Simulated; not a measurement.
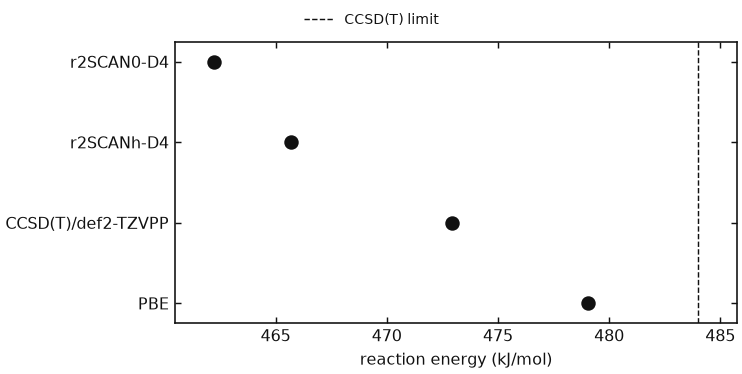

Electronic reaction energy of C₂H₇BS (CCBS) → C₂H₆B ([BH]CC) [doublet] + HS ([SH]) [doublet] (SMILES in brackets) at several levels (functionals in def2-TZVPP unless a basis is named), isolated molecules at PBE0-D4 triple-zeta geometries, minima by their frequencies, no zero-point or thermal terms. The line is frozen-core CCSD(T) at the basis limit (MP2 extrapolated from triple and quadruple zeta, plus CCSD(T) less MP2 in a smaller set). No dispersion term is added to PBE. The distance of CCSD(T)/def2-TZVPP to the limit includes basis error. The limit lies 11.1 kJ/mol from CCSD(T)/def2-TZVPP, so the line itself is uncertain by a part of that.

**What do zero-point energy and temperature add?**

Zero-point change −23.0 kJ/mol; at 298.15 K and 1 bar the CCSD(T) limit plus thermal terms gives an enthalpy of reaction of 467.2 and a free energy of 417.5 kJ/mol (harmonic PBE0-D4 modes, ideal gas).

**What range do the values span, the line included?**

From 462.2 kJ/mol (r2SCAN0-D4) to 484.0 kJ/mol (CCSD(T) limit).

Caveats: one conformer of each flexible molecule.
